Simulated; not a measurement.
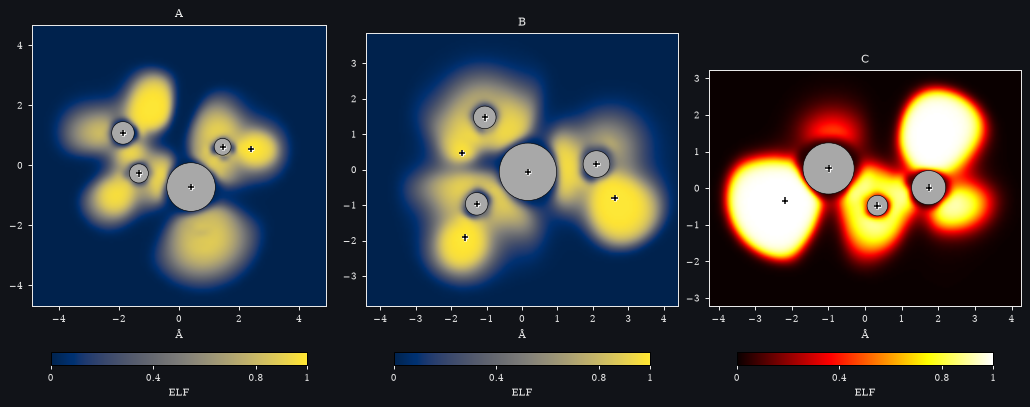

The electron localisation function of 3 systems, each on a plane through atoms (crosses mark nuclei in the plane; grey discs cover the cores).

The calculation used RKS PBE0-D4/def2-TZVPP.

System 1: BH5OSi···HCl, the plane of atoms B1, O6 and Si7. A transition-state structure; geometry: PBE0-D4/def2-TZVP.

```xyz
10

B    -1.2883    0.3210   -0.2368
Cl   -1.8131   -1.7934   -0.3040
H    -2.2105    0.7983    0.3465
H    -1.0309    0.6141   -1.3682
H    -0.6775   -1.2406    0.4466
O    -0.1324   -0.0534    0.6127
Si    1.4585    0.2719    0.2022
H     2.2913   -0.2940    1.2864
H     1.7809   -0.3649   -1.0977
H     1.6220    1.7409    0.1123
```

System 2: CH7AlN2, the plane of atoms N3, Al1 and C5. A transition-state structure; geometry: PBE0-D4/def2-TZVP.

```xyz
11

Al   -0.2402   -0.3212    0.1000
N     1.3087    0.1876   -0.9872
N     0.0363   -1.8638   -0.5712
H     1.0865   -0.9652   -1.1461
C    -1.1803    0.9619    1.2209
H     1.2137    0.7440   -1.8266
H     2.2122    0.3784   -0.5739
H    -0.3255   -2.8011   -0.5563
H    -1.6503    1.7433    0.6162
H    -0.4970    1.4585    1.9162
H    -1.9643    0.4777    1.8080
```

System 3: CH8AlNO3, the plane of atoms Al1, N6 and C7. The product side of a reaction path; geometry: PBE0-D4/def2-TZVP.

```xyz
14

Al   -0.4422   -0.6724   -0.2020
O     0.7906   -0.8273   -1.7559
O     0.0354   -1.8060    0.9821
O    -1.7524   -0.9492   -1.2961
H     1.1458    0.0745   -1.7656
N    -0.0392    1.0259    0.2289
C     0.6836    1.4561    1.4093
H     0.1765   -0.9092   -2.4998
H    -0.0080   -2.7491    0.8458
H    -2.6544   -1.1012   -1.0267
H    -0.6120    1.7678   -0.1446
H     0.0279    1.8405    2.2020
H     1.4205    2.2394    1.1879
H     1.2279    0.6103    1.8350
```

Match each panel to its system.

Panel A is system 3, CH8AlNO3: the plane holds Al, O, N, C and H. C–N (1.45 Å): the ELF peaks at about 0.90 between the atoms: a shared electron pair. Panel B is system 2, CH7AlN2: the plane holds Al, N, H and C. Al1···H4 (1.93 Å): the ELF climbs to about 0.90 towards the hydrogen. Panel C is system 1, BH5OSi···HCl: the plane holds B, O, Si and H. B–O (1.48 Å): the ELF peaks at about 0.90 between the atoms (a shared but strongly polarised pair).

Time and hardware: 3 timed runs behind this (PBE0-D4/def2-TZVPP; inputs of 10 to 14 atoms) needed 4.7 to 6.5 s of wall time each, on 4 to 8 threads of Intel Xeon at 2.5 GHz. Launch command of the longest: `dft run in.yaml --threads 8 --pin off --events-out ev --progress --plain --max-ram 19148MiB`. The hosts were shared, so the times are rough. The program was a development build.
